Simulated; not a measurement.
# S on the Se site in CdSe: how the atoms around it move

S on the Se site in CdSe, a crystal with space group P6₃mc: neutral, in a supercell of 72 atoms whose total spin moment was set to 2 μB. The atoms were relaxed with PBE.

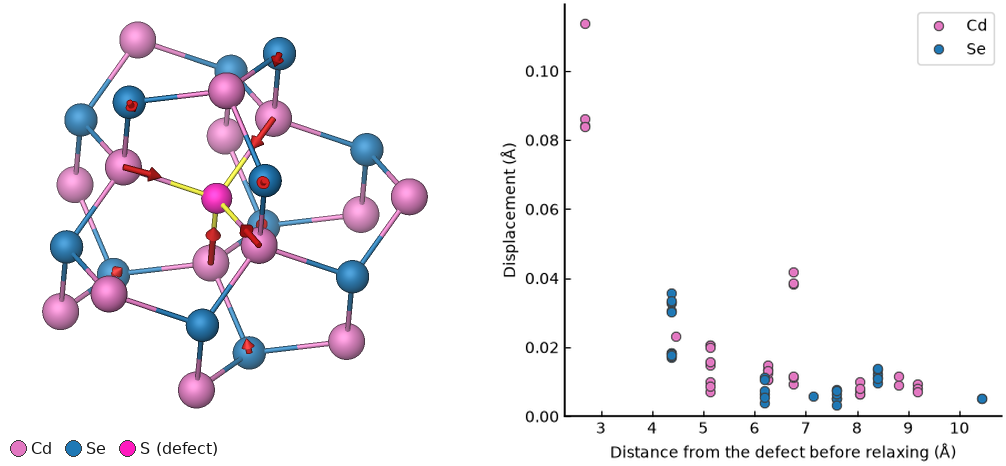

Left: the surroundings of the defect before relaxing, with arrows 13 times as long as the displacements. Right: how far each other atom moves.

The nearest neighbours of the S atom are four Cd. Their distance from it shrinks from 2.68 to 2.59 Å on average. The largest displacement of another atom is 0.11 Å; beyond 6.6 Å, half the shortest distance between a defect and its periodic image, no atom moves by more than 0.05 Å.

Run time: 6.8 min on 4 threads of Arm Neoverse V2, shared host (relaxation of atoms, PBE, spin-polarised, Cd36Se35S, 72 atoms, k-mesh 1×1×1, cutoff 420 eV).
